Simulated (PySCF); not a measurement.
C₅H₁₅NOSi₂

```yaml
atoms:
  - { symbol: C, position_ang: [1.2462, -2.3334, -0.8101] }
  - { symbol: Si, position_ang: [1.0062, -0.4694, -1.0338] }
  - { symbol: O, position_ang: [2.2087, 0.3755, -0.3355] }
  - { symbol: Si, position_ang: [3.1887, 0.8499, 0.8553] }
  - { symbol: N, position_ang: [-0.4521, 0.0092, -0.2782] }
  - { symbol: C, position_ang: [-0.7049, 1.3753, 0.1599] }
  - { symbol: C, position_ang: [-2.2177, 1.4683, 0.3704] }
  - { symbol: C, position_ang: [-2.6159, 0.0168, 0.6241] }
  - { symbol: C, position_ang: [-1.6996, -0.7247, -0.3430] }
  - { symbol: H, position_ang: [1.1429, -2.6357, 0.2281] }
  - { symbol: H, position_ang: [2.2370, -2.6267, -1.1405] }
  - { symbol: H, position_ang: [0.5273, -2.8966, -1.3957] }
  - { symbol: H, position_ang: [1.1517, -0.0636, -2.4418] }
  - { symbol: H, position_ang: [3.5866, 2.2067, 0.4849] }
  - { symbol: H, position_ang: [2.4720, 0.8325, 2.1324] }
  - { symbol: H, position_ang: [4.3206, -0.0760, 0.8903] }
  - { symbol: H, position_ang: [-0.1634, 1.5564, 1.0952] }
  - { symbol: H, position_ang: [-0.3478, 2.1027, -0.5737] }
  - { symbol: H, position_ang: [-2.7024, 1.8287, -0.5381] }
  - { symbol: H, position_ang: [-2.4812, 2.1319, 1.1917] }
  - { symbol: H, position_ang: [-2.3797, -0.2652, 1.6506] }
  - { symbol: H, position_ang: [-3.6706, -0.1756, 0.4359] }
  - { symbol: H, position_ang: [-2.1244, -0.6994, -1.3575] }
  - { symbol: H, position_ang: [-1.5399, -1.7679, -0.0690] }
```

Geometry: GFN2-xTB.

The calculation used PBE0/pcSseg-1, SCF density, gas phase, non-relativistic (PySCF).

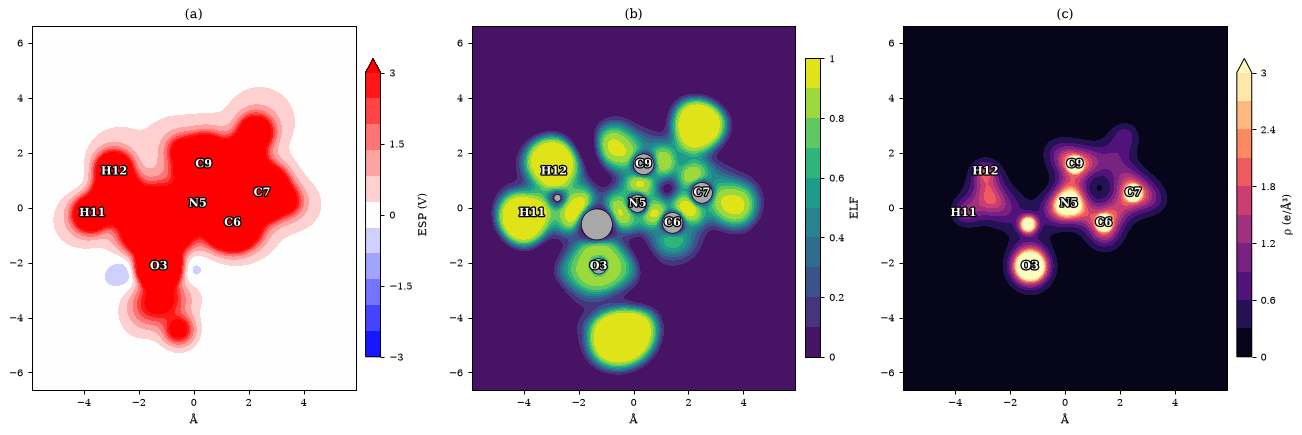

Figure 1. (a) molecular electrostatic potential; (b) electron localisation function; (c) electron density on the plane of atoms C6, N5 and C9. Grey discs cover the atomic cores in the ELF map.

Q: Interpret the plot.

A:
- The plane passes through O, N, C and H nuclei.
- C–N (1.45 Å): ρ is about 1.9 e/Å³ halfway; the ELF peaks at about 0.90 between the atoms, as expected for localised, covalent bonding.
- C–C (1.53 Å): ρ at the midpoint is about 1.6 e/Å³; the ELF peaks at about 0.95 between the atoms: a shared electron pair.
- The ELF also peaks beside O3, away from the bonds: lone-pair regions.
- In this plane, outside the dense part of the molecule, the potential is most negative (−0.6 V) near O3.

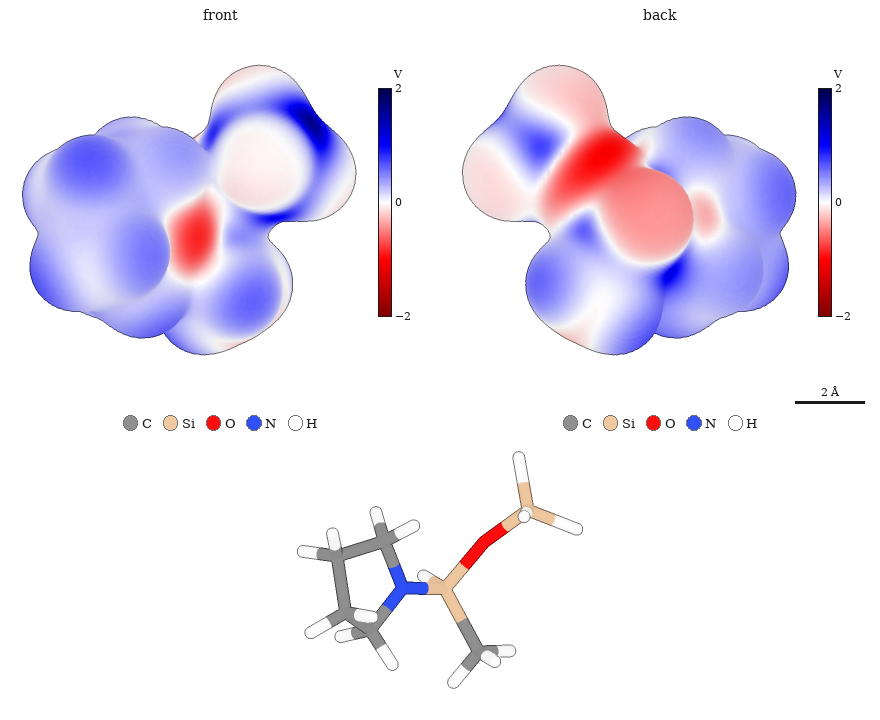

Figure 2. The molecular electrostatic potential painted on the density surface at 0.002 e/bohr³, seen from the front and from behind; the colour scale runs from red (negative) to blue (positive). The bare structure is drawn below in the same view.

Q: Where is the surface potential most negative and most positive?

A: The most negative region (about −0.9 V) lies over O3, the most positive (about +1.5 V) over Si4.

Q: What dipole moment does the calculation give?

A: Its dipole moment is 1.50 D.

Run time: the PBE0/pcSseg-1 NMR shielding run behind this (24 atoms in its input) took 79 s on one thread of Arm Neoverse V1, with a peak memory of 1.1 GiB. The host was shared with other jobs.
